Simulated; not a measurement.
```sh
dft run in.yaml --threads 2 --pin off --events-out ev --progress --plain --max-ram 4352MiB
```

```yaml
crystal:
  periodic: [false, false, false]
  atoms:
    - {symbol: O, position_ang: [-1.028463, 1.723041, -0.504758]}
    - {symbol: B, position_ang: [0.368728, 0.867116, -0.138071]}
    - {symbol: S, position_ang: [0.272166, -0.640268, -1.231552]}
    - {symbol: Al, position_ang: [-0.231900, -1.521161, 0.775983]}
    - {symbol: H, position_ang: [-1.509914, 1.102462, -1.079293]}
    - {symbol: H, position_ang: [1.258646, 1.642775, -0.320917]}
    - {symbol: H, position_ang: [0.213792, 0.610763, 1.067886]}
    - {symbol: H, position_ang: [-1.567019, 1.892108, 0.279372]}
basis:
  gaussian: {orbitals: def2-TZVPP}
hamiltonian: {xc: pbe, dispersion: d4}
```

Describe the molecule in this file.

The molecule is AlBH₄OS. The point group is C1. Coordination: 1 O trigonal pyramidal; 1 B tetrahedral; 1 S bent.

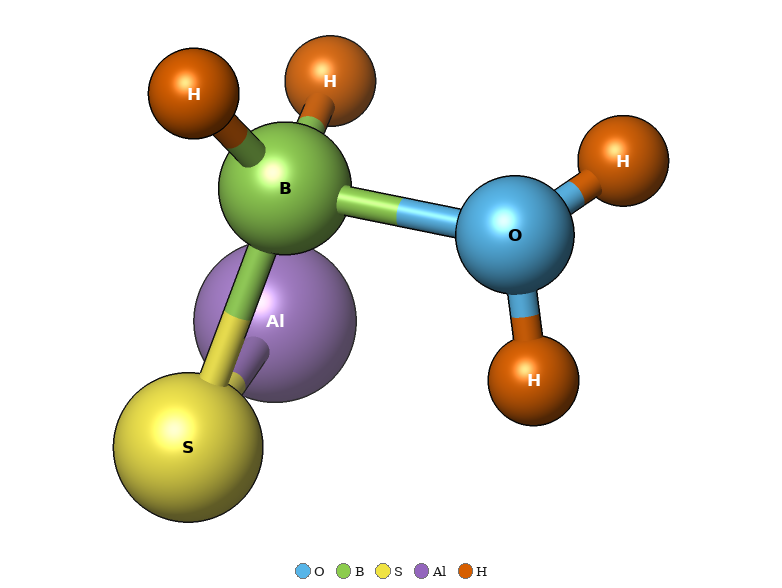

Timing: the PBE-D4/def2-TZVPP run behind this (8 atoms in its input) took 1.7 s of wall time on 2 threads of Intel Xeon 6975P-C. The host was shared with other jobs. The program was a development build.
